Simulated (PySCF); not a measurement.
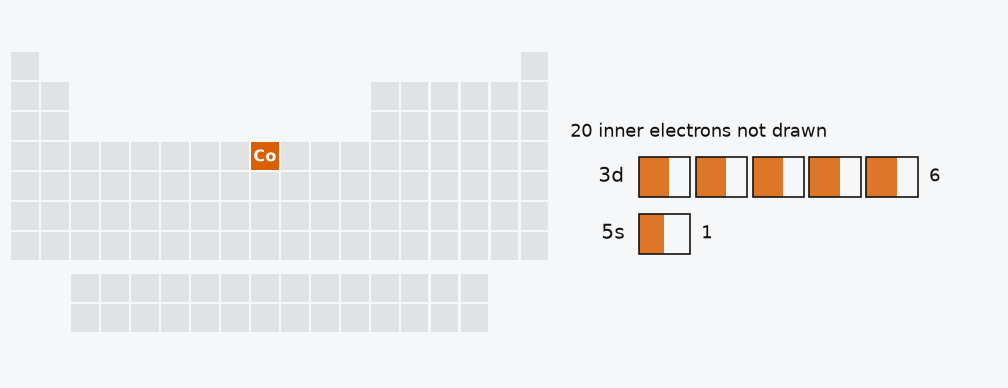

*Left, the place of cobalt in the periodic table; right, the outer shells of the nominal configuration: a box for each of the 2l + 1 orbitals, shaded by the share of the shell that is filled, with the electron count at the right.*

Atomic calculation, with input and output: Co

Co, configuration 1s2 2s2 2p6 3s2 3p6 3d6 4s2 5s1, multiplicity 4. Computed at this level: unrestricted r2SCAN, aug-cc-pVTZ plus 1 even-tempered diffuse shell per l, non-relativistic, point nucleus (PySCF).

### Input file
```python
from pyscf import gto, scf, dft, mp, cc
import basis_set_exchange as bse
mol = gto.M(atom="Co 0 0 0", charge=0, spin=3, symmetry="D2h",
            basis=gto.basis.parse(bse.get_basis("aug-cc-pVTZ", elements=["Co"], fmt="nwchem", augment_diffuse=1)))
mf = dft.UKS(mol, xc="R2SCAN")
mf.irrep_nelec = {'Ag': (6, 5), 'B1g': (1, 1), 'B2g': (1, 0), 'B3g': (1, 0), 'B1u': (2, 2), 'B2u': (2, 2), 'B3u': (2, 2)}
mf.kernel()
```

The script is an equivalent of what the driver set up; the driver started from orbitals of its own, so the log can be shorter than this script's would be, and it computed the properties (radii, ⟨L²⟩, response) afterwards. It held the occupations shell by shell, which the script's counts by irreducible representation don't always enforce.

Hardware: 1 CPU thread, shared host.

### The program's output (extracts)
```
damping factor = 0
level_shift factor = 0
DIIS = <class 'pyscf.scf.diis.CDIIS'>
diis_start_cycle = 1
diis_space = 10
diis_damp = 0
SCF conv_tol = 1e-09
SCF conv_tol_grad = None
number electrons alpha = 15  beta = 12
XC functionals = R2SCAN
    J. W. Furness, A. D. Kaplan, J. Ning, J. P. Perdew, and J. Sun.,  J. Phys. Chem. Lett. 11, 8208-8215 (2020)
    J. W. Furness, A. D. Kaplan, J. Ning, J. P. Perdew, and J. Sun.,  J. Phys. Chem. Lett. 11, 9248-9248 (2020)
    J. W. Furness, A. D. Kaplan, J. Ning, J. P. Perdew, and J. Sun.,  J. Phys. Chem. Lett. 11, 8208-8215 (2020)
    J. W. Furness, A. D. Kaplan, J. Ning, J. P. Perdew, and J. Sun.,  J. Phys. Chem. Lett. 11, 9248-9248 (2020)
cycle= 1 E= -1382.31361394058  delta_E= -0.0133  |g|= 0.0663  |ddm|= 0.981
cycle= 2 E= -1382.31335727092  delta_E= 0.000257  |g|= 0.0799  |ddm|= 0.307
cycle= 3 E= -1382.31438625451  delta_E= -0.00103  |g|= 0.0021  |ddm|= 0.11
cycle= 4 E= -1382.31438688847  delta_E= -6.34e-07  |g|= 0.000462  |ddm|= 0.0211
cycle= 5 E= -1382.31438693369  delta_E= -4.52e-08  |g|= 2.57e-05  |ddm|= 0.00327
cycle= 6 E= -1382.3143869341  delta_E= -4.05e-10  |g|= 4.11e-06  |ddm|= 0.000298
converged SCF energy = -1382.3143869341  <S^2> = 4.7542127  2S+1 = 4.4740195
```

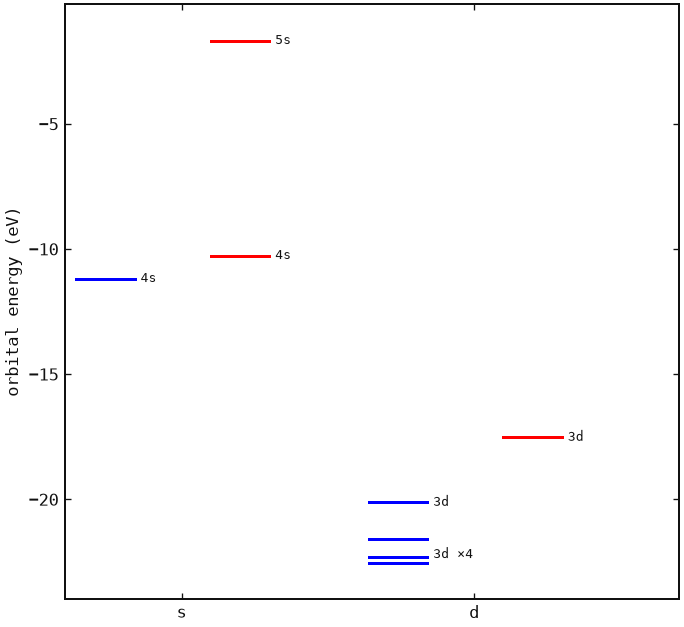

*Orbital energies of the mean field, from the top down to −22.5 eV, by angular momentum, α spin at the left of each column and β at the right; ×n counts the orbitals under one label. Empty levels that the record names by l alone aren't drawn.*

The highest filled orbital is 5s β at −1.69 eV, the lowest empty one d β at −16.2 eV.

### Results in brief

```
      quantity                    value
       outcome                converged
  total energy       −1382.3144 hartree
kinetic energy        1380.7327 hartree
          ⟨S²⟩                    4.754
          ⟨L²⟩                     6.01
SCF iterations                        6
      CPU time  3.7 s (integrals apart)
```

### Notes

The driver held the occupations shell by shell, and empty d and p levels lie below the filled 5s. The script shown fixes the counts by irreducible representation only, so by itself it can fall to another configuration. This is not the ground configuration of the species. ⟨S²⟩ is 4.75 where a pure state of this multiplicity has 3.75, so the determinant is spin-contaminated.
